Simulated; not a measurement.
# Which band structure is which?

PdS₂ and PdTe₂ in single layers of one structure, both calculated with the LDA functional. They differ in one element alone, S and Te, which stand in one column of the periodic table. Each panel has its zero at its own valence-band top.

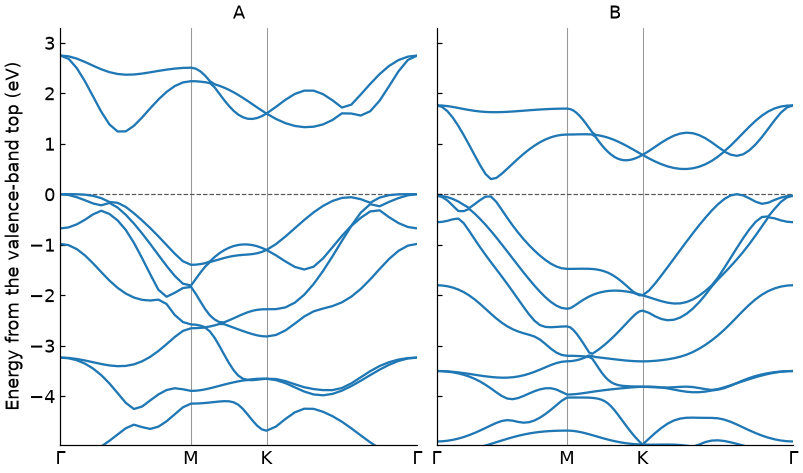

**Which panel shows which compound? The gap falls down the column in these runs.**

A is PdS₂ and B is PdTe₂.

| compound | a (Å) | gap on the path (eV) | kind | valence top | conduction bottom |
| --- | --- | --- | --- | --- | --- |
| PdS₂ | 3.48 | 1.24 | indirect | Γ | between Γ and M (about 44 % of the way from Γ) |
| PdTe₂ | 4.03 | 0.30 | indirect | between Γ and K (about 37 % of the way from Γ) | between Γ and M (about 42 % of the way from Γ) |

Both gaps are indirect on this path. Spin–orbit coupling is left out, which matters most for the heaviest of them.

Run times and hardware (SCF, bands and DOS, LDA, 3 atoms, cutoff 420 eV), on shared hosts:

| formula | k-mesh | hardware | wall time |
| --- | --- | --- | --- |
| PdS2 | 18×18×1 | 2 threads of Intel Xeon 6975P-C (Granite Rapids) | 15 s |
| Te2Pd | 12×12×1 | 2 threads of Arm Neoverse N1 | 66 s |
